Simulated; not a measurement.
Nudged elastic band, with input and output: CH$_{5}$BOSi

The run: nudged elastic band of CH$_{5}$BOSi. Method and program: RKS BLYP-D4/cc-pVDZ.

It belongs to a series of runs on one base structure; here: band between the two ends. Figures and captions count atoms from 1; the log counts them from 0 in places.

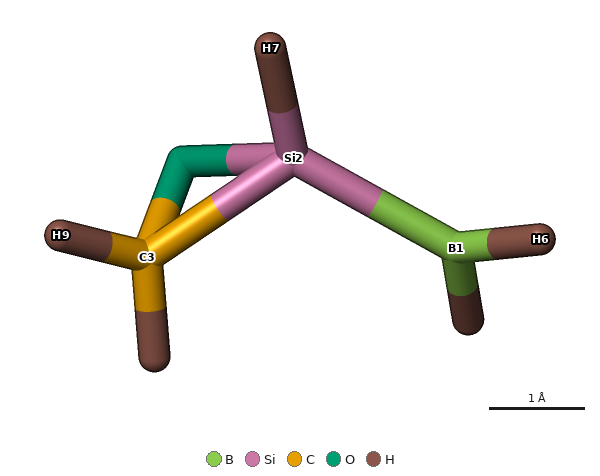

Fig. 1: The input geometry (stick view, seen at a tilt; atoms are numbered from 1 in the order of the input). Bond lengths as drawn: B–H 1.21 Å, B–Si 1.97 Å, C–H 1.11 Å, C–O 1.44 Å, C–Si 1.90 Å, H–Si 1.50 Å and O–Si 1.77 Å.

## The input
```yaml
crystal:
  periodic: [false, false, false]
  atoms:
    - { symbol: B, position_ang: [-0.415504, 1.749632, -0.111751] }
    - { symbol: Si, position_ang: [0.525064, 0.140728, 0.51499] }
    - { symbol: C, position_ang: [-0.016183, -1.48173, -0.320199] }
    - { symbol: O, position_ang: [-0.431506, -1.255981, 1.038784] }
    - { symbol: H, position_ang: [-1.604774, 1.676743, -0.320894] }
    - { symbol: H, position_ang: [0.182004, 2.770479, -0.369406] }
    - { symbol: H, position_ang: [1.91602, 0.108141, 1.077148] }
    - { symbol: H, position_ang: [-0.831928, -1.498872, -1.067612] }
    - { symbol: H, position_ang: [0.765308, -2.25544, -0.458159] }
basis:
  gaussian: { orbitals: cc-pVDZ }
hamiltonian:
  xc: blyp
  dispersion: d4
neb:
  order_check: false
  images: 7
  f_tol: 0.03
  max_iterations: 60
  final_atoms:
    - { symbol: B, position_ang: [-0.4159754, 1.75216558, -0.11086383] }
    - { symbol: Si, position_ang: [0.52523122, 0.14069065, 0.50920843] }
    - { symbol: C, position_ang: [-0.01402244, -1.48473335, -0.32075105] }
    - { symbol: O, position_ang: [-0.43529778, -1.25337267, 1.03534129] }
    - { symbol: H, position_ang: [0.17785036, 2.77801152, -0.3562902] }
    - { symbol: H, position_ang: [-1.60376666, 1.67601332, -0.32661623] }
    - { symbol: H, position_ang: [1.9133884, 0.10757027, 1.07790419] }
    - { symbol: H, position_ang: [-0.82563836, -1.50231807, -1.07277817] }
    - { symbol: H, position_ang: [0.76673166, -2.26032725, -0.45225344] }
  initial_path:
    images:
      - { positions_ang: [[-0.415504, 1.749632, -0.111751], [0.525064, 0.140728, 0.51499], [-0.016183, -1.48173, -0.320199], [-0.431506, -1.255981, 1.038784], [-1.604774, 1.676743, -0.320894], [0.182004, 2.770479, -0.369406], [1.91602, 0.108141, 1.077148], [-0.831928, -1.498872, -1.067612], [0.765308, -2.25544, -0.458159]] }
      - { positions_ang: [[-0.40306706, 1.72356602, -0.11694626], [0.55459435, 0.13407122, 0.44951961], [-0.02660739, -1.48274737, -0.33038945], [-0.41072767, -1.21873445, 1.01311019], [-1.59929199, 1.65431626, -0.32116242], [0.16332646, 2.76996533, -0.32168601], [1.90348299, 0.12801785, 1.08797416], [-0.83141453, -1.47808067, -1.06537845], [0.73820584, -2.27667418, -0.41214036]] }
      - { positions_ang: [[-0.39063011, 1.69750004, -0.12214153], [0.58412471, 0.12741443, 0.38404922], [-0.03703178, -1.48376474, -0.3405799], [-0.38994934, -1.18148791, 0.98743637], [-1.59380999, 1.63188952, -0.32143084], [0.14464892, 2.76945166, -0.27396602], [1.89094598, 0.1478947, 1.09880032], [-0.83090107, -1.45728934, -1.0631449], [0.71110368, -2.29790837, -0.36612173]] }
      - { positions_ang: [[-0.37819317, 1.67143406, -0.12733679], [0.61365506, 0.12075765, 0.31857883], [-0.04745617, -1.48478211, -0.35077035], [-0.36917101, -1.14424136, 0.96176256], [-1.58832798, 1.60946278, -0.32169926], [0.12597138, 2.76893799, -0.22624603], [1.87840897, 0.16777155, 1.10962648], [-0.8303876, -1.436498, -1.06091135], [0.68400153, -2.31914255, -0.32010309]] }
      - { positions_ang: [[-0.36575623, 1.64536808, -0.13253205], [0.64318541, 0.11410087, 0.25310844], [-0.05788056, -1.48579948, -0.3609608], [-0.34839268, -1.10699481, 0.93608874], [-1.58284598, 1.58703604, -0.32196768], [0.10729384, 2.76842432, -0.17852605], [1.86587197, 0.1876484, 1.12045264], [-0.82987414, -1.41570667, -1.0586778], [0.65689937, -2.34037674, -0.27408445]] }
      - { positions_ang: [[-0.37831102, 1.67206745, -0.127115], [0.61369687, 0.12074831, 0.31713344], [-0.04691603, -1.48553295, -0.35090836], [-0.37011896, -1.14358928, 0.96090188], [-1.14267189, 1.88477991, -0.33054831], [-0.32047129, 2.49532157, -0.21554859], [1.87775108, 0.16762887, 1.10981553], [-0.82881519, -1.43735952, -1.06220289], [0.68435744, -2.32036436, -0.3186267]] }
      - { positions_ang: [[-0.39086581, 1.69876683, -0.12169794], [0.58420832, 0.12739576, 0.38115843], [-0.0359515, -1.48526642, -0.34085592], [-0.39184523, -1.18018374, 0.98571502], [-0.70249781, 2.18252378, -0.33912894], [-0.74823641, 2.22221882, -0.25257114], [1.88963018, 0.14760933, 1.09917842], [-0.82775625, -1.45901237, -1.06572798], [0.71181551, -2.30035199, -0.36316894]] }
      - { positions_ang: [[-0.40342061, 1.7254662, -0.11628089], [0.55471977, 0.13404321, 0.44518343], [-0.02498697, -1.48499988, -0.33080349], [-0.4135715, -1.21677821, 1.01052815], [-0.26232373, 2.48026765, -0.34770957], [-1.17600154, 1.94911607, -0.28959368], [1.90150929, 0.1275898, 1.08854131], [-0.82669731, -1.48066522, -1.06925308], [0.73927359, -2.28033962, -0.40771119]] }
      - { positions_ang: [[-0.4159754, 1.75216558, -0.11086383], [0.52523122, 0.14069065, 0.50920843], [-0.01402244, -1.48473335, -0.32075105], [-0.43529778, -1.25337267, 1.03534129], [0.17785036, 2.77801152, -0.3562902], [-1.60376666, 1.67601332, -0.32661623], [1.9133884, 0.10757027, 1.07790419], [-0.82563836, -1.50231807, -1.07277817], [0.76673166, -2.26032725, -0.45225344]] }
```

Launched with:
```bash
dft run input.yaml --threads 1 --pin off --max-ram 2048MiB --backend cpu --events-out ev --progress --plain --runs-dir out
```

## Output
```
Engine: dft, x86_64-unknown-linux-gnu
Functional definition: BLYP
  parameter beta = 0.0042
  parameter a = 0.04918
  parameter b = 0.132
  parameter c = 0.2533
  parameter d = 0.349
  exchange = b88_x(beta = beta)
  correlation = lyp_c(a = a, b = b, c = c, d = d)
997 factors; their error is unknown
mean field evaluation 1: about -11707.2920 eV, gradient 5.9e1 eV
mean field evaluation 2: about -11603.6749 eV, gradient 1.8e2 eV
mean field evaluation 4: about -11715.5210 eV, gradient 1.5e1 eV
mean field evaluation 8: about -11716.0324 eV, gradient 1.1e-1 eV
mean field evaluation 16: about -11715.9916 eV, gradient 1.6e-4 eV
mean field -11715.99156212 eV, -430.5547485236 hartree, gradient 2.6e-5 eV, S^2 0.000000; 0 other end points of the search recorded, 0 dependent functions left out
the calculation of the forces begins
reference -11715.99188089 eV, -430.5547602382 hartree; 19, 19 occupied and 66, 66 virtual orbitals, 997 factors
997 factors; their error is unknown
mean field evaluation 32: about -11715.9917 eV, gradient 8.1e-4 eV
mean field -11715.99165635 eV, -430.5547519866 hartree, gradient 2.6e-5 eV, S^2 0.000000; 0 other end points of the search recorded, 0 dependent functions left out
[... from here on the field's lines of each further geometry are left out, up to the last ...]
NEB iter   1: max|band force component| = 1.047e3 eV/Å  barrier→ = 124.0852 eV  barrier← = 124.0852 eV  Δτ_max = 0.2000 Å  (343 SCF iters)
NEB iter   2: max|band force component| = 1.151e2 eV/Å  barrier→ = 32.7744 eV  barrier← = 32.7743 eV  Δτ_max = 0.2000 Å  (234 SCF iters)
NEB iter   3: max|band force component| = 7.855e1 eV/Å  barrier→ = 20.5196 eV  barrier← = 20.5196 eV  Δτ_max = 0.2000 Å  (232 SCF iters)
NEB iter   4: max|band force component| = 4.014e1 eV/Å  barrier→ = 16.0487 eV  barrier← = 16.0487 eV  Δτ_max = 0.1993 Å  (228 SCF iters)
NEB iter   5: max|band force component| = 5.023e1 eV/Å  barrier→ = 14.1791 eV  barrier← = 14.1791 eV  Δτ_max = 0.0999 Å  (231 SCF iters)
NEB iter   6: max|band force component| = 3.032e1 eV/Å  barrier→ = 11.9142 eV  barrier← = 11.9141 eV  Δτ_max = 0.1013 Å  (232 SCF iters)
NEB iter   7: max|band force component| = 2.394e1 eV/Å  barrier→ = 10.1825 eV  barrier← = 10.1825 eV  Δτ_max = 0.1015 Å  (225 SCF iters)
NEB iter   8: max|band force component| = 1.407e1 eV/Å  barrier→ = 7.8697 eV  barrier← = 7.8696 eV  Δτ_max = 0.0995 Å  (218 SCF iters)
NEB iter   9: max|band force component| = 9.686e0 eV/Å  barrier→ = 6.4727 eV  barrier← = 6.4727 eV  Δτ_max = 0.0993 Å  (217 SCF iters)
NEB iter  10: max|band force component| = 6.222e0 eV/Å  barrier→ = 5.1937 eV  barrier← = 5.1937 eV  Δτ_max = 0.1009 Å  (222 SCF iters)
NEB iter  11: max|band force component| = 4.626e0 eV/Å  barrier→ = 4.2576 eV  barrier← = 4.2576 eV  Δτ_max = 0.1001 Å  (215 SCF iters)
NEB iter  12: max|band force component| = 3.561e0 eV/Å  barrier→ = 3.4028 eV  barrier← = 3.4028 eV  Δτ_max = 0.1019 Å  (214 SCF iters)
NEB iter  13: max|band force component| = 3.349e0 eV/Å  barrier→ = 2.8115 eV  barrier← = 2.8115 eV  Δτ_max = 0.2000 Å  (212 SCF iters)
NEB iter  14: max|band force component| = 2.549e0 eV/Å  barrier→ = 1.9303 eV  barrier← = 1.9303 eV  Δτ_max = 0.1045 Å  (217 SCF iters)
NEB iter  15: max|band force component| = 2.274e0 eV/Å  barrier→ = 1.4018 eV  barrier← = 1.4018 eV  Δτ_max = 0.1021 Å  (206 SCF iters)
NEB iter  16: max|band force component| = 1.883e0 eV/Å  barrier→ = 0.8318 eV  barrier← = 0.8317 eV  Δτ_max = 0.1980 Å  (205 SCF iters)
NEB iter  17: max|band force component| = 1.705e0 eV/Å  barrier→ = 0.3888 eV  barrier← = 0.3887 eV  Δτ_max = 0.1995 Å  (208 SCF iters)
NEB iter  18: max|band force component| = 6.889e-1 eV/Å  barrier→ = 0.2960 eV  barrier← = 0.2960 eV  Δτ_max = 0.1975 Å  (222 SCF iters)
NEB iter  19: max|band force component| = 9.978e-1 eV/Å  barrier→ = 0.2711 eV  barrier← = 0.2711 eV  Δτ_max = 0.1000 Å  (213 SCF iters)
NEB iter  20: max|band force component| = 5.368e-1 eV/Å  barrier→ = 0.2785 eV  barrier← = 0.2785 eV  Δτ_max = 0.0900 Å  (208 SCF iters)
NEB iter  21: max|band force component| = 1.690e-1 eV/Å  barrier→ = 0.2481 eV  barrier← = 0.2480 eV  CI = image 5  Δτ_max = 0.0994 Å  (208 SCF iters)
NEB iter  22: max|band force component| = 2.227e-1 eV/Å  barrier→ = 0.2517 eV  barrier← = 0.2517 eV  CI = image 5  Δτ_max = 0.0996 Å  (208 SCF iters)
NEB iter  23: max|band force component| = 2.510e-1 eV/Å  barrier→ = 0.2551 eV  barrier← = 0.2550 eV  CI = image 5  Δτ_max = 0.0412 Å  (210 SCF iters)
NEB iter  24: max|band force component| = 9.916e-2 eV/Å  barrier→ = 0.2534 eV  barrier← = 0.2533 eV  CI = image 5  Δτ_max = 0.0369 Å  (200 SCF iters)
NEB iter  25: max|band force component| = 5.803e-2 eV/Å  barrier→ = 0.2526 eV  barrier← = 0.2525 eV  CI = image 5  Δτ_max = 0.0253 Å  (196 SCF iters)
NEB iter  26: max|band force component| = 4.337e-2 eV/Å  barrier→ = 0.2524 eV  barrier← = 0.2524 eV  CI = image 5  Δτ_max = 0.0154 Å  (194 SCF iters)
the calculation of the forces begins
reference -11715.92856527 eV, -430.5524334320 hartree; 19, 19 occupied and 66, 66 virtual orbitals, 997 factors
997 factors; their error is unknown
mean field -11715.74371585 eV, -430.5456403411 hartree, gradient 2.4e-5 eV, S^2 0.000000; 1 other end points of the search recorded, 0 dependent functions left out
the calculation of the forces begins
reference -11715.74403561 eV, -430.5456520922 hartree; 19, 19 occupied and 66, 66 virtual orbitals, 997 factors
NEB iter  27: max|band force component| = 2.151e-2 eV/Å  barrier→ = 0.2523 eV  barrier← = 0.2523 eV  CI = image 5  Δτ_max = 0.0000 Å  (378 SCF iters)
```

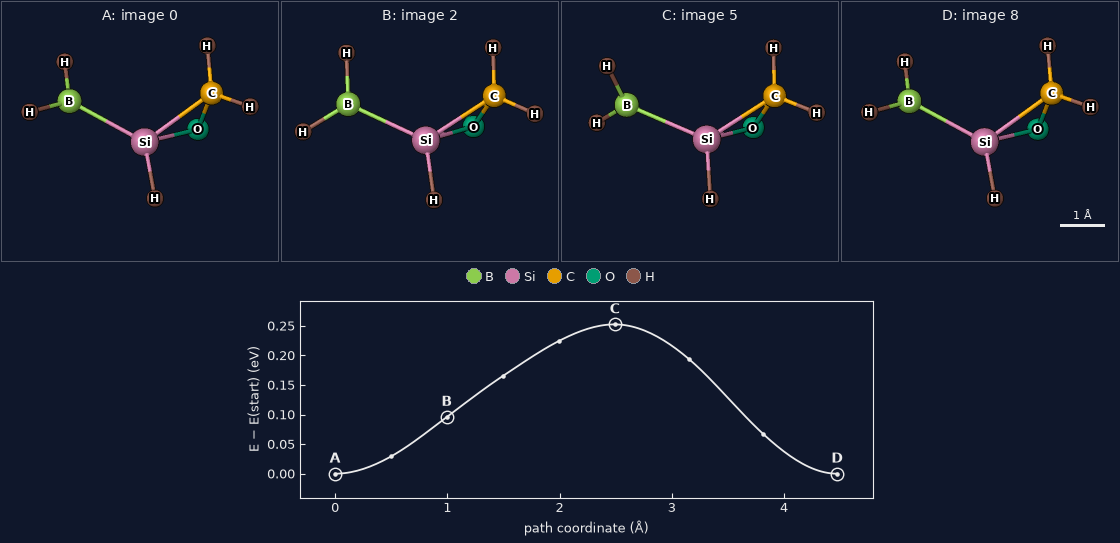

Fig. 2: Images of the last band (counted from 0; ball-and-stick, seen on its broad side) above the energy along the path; the line is a cubic interpolation that uses the forces. The highest image is number 5, 0.252 eV above the start and 0.252 eV above the end (the climbing image); start and end have the same energy. The path is 4.48 Å long. The band converged in 27 iterations.

```
Total energy: -11716.08673920 eV, -430.5582462168 hartree
Atom 0 at    -0.379374     1.808566    -0.143825 Å, force    -0.006656     0.021533     0.005288 eV/Å
Atom 1 at     0.553357     0.083135     0.334469 Å, force     0.020751    -0.012243     0.004093 eV/Å
Atom 2 at     0.014157    -1.565275    -0.318957 Å, force    -0.002217     0.010318    -0.001030 eV/Å
Atom 3 at    -0.541704    -1.110508     0.997728 Å, force    -0.009709    -0.002466     0.002873 eV/Å
Atom 4 at    -0.449198     2.221213    -1.279977 Å, force     0.001465    -0.005770    -0.005856 eV/Å
Atom 5 at    -0.917032     2.452034     0.730745 Å, force    -0.000656    -0.008192    -0.000216 eV/Å
Atom 6 at     1.901288     0.176847     1.004780 Å, force    -0.004458     0.001896    -0.005057 eV/Å
Atom 7 at    -0.752175    -1.651681    -1.112449 Å, force     0.000206    -0.003132     0.000196 eV/Å
Atom 8 at     0.659182    -2.460630    -0.229612 Å, force     0.001274    -0.001945    -0.000292 eV/Å
Dipole moment:     0.195880     0.229399    -0.260398 e Å
this run last wrote the band of iteration 27 to [file]
```

## The last band as extended XYZ (Å, eV, eV/Å)
```
9
Properties=species:S:1:pos:R:3:forces:R:3 image=0 energy=-11716.33875
B    -0.4155    1.7496   -0.1118    0.0013  -0.0004   0.0043
Si    0.5251    0.1407    0.5150   -0.0026   0.0048  -0.0024
C    -0.0162   -1.4817   -0.3202   -0.0013  -0.0019  -0.0047
O    -0.4315   -1.2560    1.0388   -0.0004   0.0034   0.0092
H    -1.6048    1.6767   -0.3209    0.0020  -0.0016   0.0001
H     0.1820    2.7705   -0.3694   -0.0018   0.0001  -0.0018
H     1.9160    0.1081    1.0771   -0.0023  -0.0019  -0.0011
H    -0.8319   -1.4989   -1.0676    0.0027   0.0034  -0.0027
H     0.7653   -2.2554   -0.4582    0.0024  -0.0059  -0.0010
9
Properties=species:S:1:pos:R:3:forces:R:3 image=1 energy=-11716.30960
B    -0.4056    1.7832   -0.1183   -0.0070  -0.0060   0.0047
Si    0.5701    0.1396    0.3851   -0.0184   0.0031   0.0250
C    -0.0280   -1.5272   -0.2951    0.0059  -0.0005  -0.0025
O    -0.4415   -1.1696    1.0365    0.0003  -0.0166  -0.0037
H    -1.5365    1.6608   -0.5309   -0.0196  -0.0048   0.0495
H     0.0898    2.8849   -0.0541    0.0359   0.0039  -0.0697
H     1.9608    0.1123    0.9506   -0.0125  -0.0022   0.0276
H    -0.8428   -1.5886   -1.0416    0.0052   0.0119  -0.0104
H     0.7223   -2.3418   -0.3492    0.0101   0.0113  -0.0205
9
Properties=species:S:1:pos:R:3:forces:R:3 image=2 energy=-11716.24275
B    -0.3957    1.7901   -0.1343    0.0022   0.0027  -0.0011
Si    0.6211    0.1309    0.2777   -0.0259  -0.0057   0.0299
C    -0.0399   -1.5450   -0.2703    0.0092  -0.0010  -0.0065
O    -0.4438   -1.0748    1.0405   -0.0027  -0.0142  -0.0105
H    -1.4152    1.6886   -0.7781   -0.0447  -0.0274   0.0668
H    -0.0500    2.8826    0.2538    0.0562   0.0299  -0.0775
H     2.0122    0.1207    0.8468   -0.0160  -0.0049   0.0374
H    -0.8638   -1.6376   -1.0035    0.0094   0.0095  -0.0178
H     0.6636   -2.4018   -0.2496    0.0124   0.0111  -0.0206
9
Properties=species:S:1:pos:R:3:forces:R:3 image=3 energy=-11716.17363
B    -0.3743    1.7860   -0.1593   -0.0073  -0.0044  -0.0077
Si    0.6584    0.1136    0.2151   -0.0084  -0.0082   0.0085
C    -0.0536   -1.5489   -0.2513    0.0174   0.0045  -0.0095
O    -0.4529   -0.9915    1.0488   -0.0162   0.0039  -0.0139
H    -1.2150    1.7904   -1.0297   -0.0557  -0.0471   0.0507
H    -0.2315    2.7808    0.5148    0.0626   0.0440  -0.0364
H     2.0517    0.1229    0.7825   -0.0080  -0.0084   0.0345
H    -0.8867   -1.6540   -0.9718    0.0127   0.0085  -0.0210
H     0.5923   -2.4455   -0.1661    0.0028   0.0071  -0.0053
9
Properties=species:S:1:pos:R:3:forces:R:3 image=4 energy=-11716.11454
B    -0.3494    1.7971   -0.1706   -0.0096  -0.0136   0.0157
Si    0.6397    0.0910    0.2357    0.0102   0.0107  -0.0046
C    -0.0566   -1.5575   -0.2587    0.0055  -0.0030  -0.0023
O    -0.4781   -0.9954    1.0570   -0.0169   0.0110  -0.0173
H    -0.8853    1.9861   -1.2388   -0.0557  -0.0327   0.0095
H    -0.4820    2.6334    0.6956    0.0533   0.0237  -0.0130
H     2.0344    0.1283    0.8021   -0.0004  -0.0093   0.0276
H    -0.8891   -1.6535   -0.9809    0.0146   0.0084  -0.0216
H     0.5548   -2.4757   -0.1585   -0.0010   0.0048   0.0060
9
Properties=species:S:1:pos:R:3:forces:R:3 image=5 energy=-11716.08642
B    -0.3794    1.8086   -0.1438   -0.0067   0.0215   0.0053
Si    0.5534    0.0831    0.3345    0.0208  -0.0122   0.0041
C     0.0142   -1.5653   -0.3190   -0.0022   0.0103  -0.0010
O    -0.5417   -1.1105    0.9977   -0.0097  -0.0025   0.0029
H    -0.4492    2.2212   -1.2800    0.0015  -0.0058  -0.0059
H    -0.9170    2.4520    0.7307   -0.0007  -0.0082  -0.0002
H     1.9013    0.1768    1.0048   -0.0045   0.0019  -0.0051
H    -0.7522   -1.6517   -1.1124    0.0002  -0.0031   0.0002
H     0.6592   -2.4606   -0.2296    0.0013  -0.0019  -0.0003
9
Properties=species:S:1:pos:R:3:forces:R:3 image=6 energy=-11716.14498
B    -0.4196    1.8057   -0.1044    0.0045  -0.0045   0.0084
Si    0.4738    0.0875    0.4250   -0.0180  -0.0022   0.0033
C     0.0625   -1.5508   -0.3635   -0.0117  -0.0068  -0.0008
O    -0.5534   -1.2316    0.9472    0.0309  -0.0024   0.0268
H    -0.0011    2.4711   -1.0248    0.0859   0.0481   0.0399
H    -1.3973    2.1997    0.4892   -0.0778  -0.0474  -0.0573
H     1.7937    0.1834    1.1450    0.0206   0.0045  -0.0381
H    -0.6548   -1.6208   -1.2035   -0.0346  -0.0018   0.0307
H     0.7845   -2.3905   -0.3273    0.0001   0.0127  -0.0130
9
Properties=species:S:1:pos:R:3:forces:R:3 image=7 energy=-11716.27154
B    -0.4283    1.7832   -0.0972   -0.0006  -0.0076  -0.0025
Si    0.4835    0.1162    0.4675    0.0019   0.0082   0.0073
C     0.0219   -1.5241   -0.3429   -0.0173   0.0035   0.0107
O    -0.4749   -1.2646    1.0004    0.0281  -0.0019   0.0234
H     0.1862    2.6312   -0.7050    0.0525   0.0400   0.0774
H    -1.6045    1.9565    0.1212   -0.0482  -0.0621  -0.0998
H     1.8547    0.1494    1.0801    0.0277  -0.0081  -0.0329
H    -0.7503   -1.5828   -1.1333   -0.0399   0.0076   0.0332
H     0.8002   -2.3114   -0.4080   -0.0042   0.0203  -0.0169
9
Properties=species:S:1:pos:R:3:forces:R:3 image=8 energy=-11716.33872
B    -0.4160    1.7522   -0.1109    0.0010  -0.0019  -0.0001
Si    0.5252    0.1407    0.5092   -0.0022  -0.0032   0.0087
C    -0.0140   -1.4847   -0.3208   -0.0050   0.0031  -0.0070
O    -0.4353   -1.2534    1.0353    0.0015   0.0053   0.0009
H     0.1779    2.7780   -0.3563    0.0006   0.0004  -0.0027
H    -1.6038    1.6760   -0.3266   -0.0014  -0.0004   0.0009
H     1.9134    0.1076    1.0779    0.0003   0.0007  -0.0005
H    -0.8256   -1.5023   -1.0728    0.0015   0.0000   0.0014
H     0.7667   -2.2603   -0.4523    0.0037  -0.0040  -0.0016
```

## Key numbers

| quantity | value |
| --- | --- |
| outcome | converged |
| highest image above the start | 0.252 eV |
| highest image above the end | 0.252 eV |
| hardware | 1 thread of Intel Xeon @ 2.50GHz (Skylake/Cascade Lake), 189 GiB of memory available, shared host |
| wall time | 15 min |
| peak memory | 0.13 GiB |

## Notes

Whether the highest image is a saddle point, and of what order, was not checked.
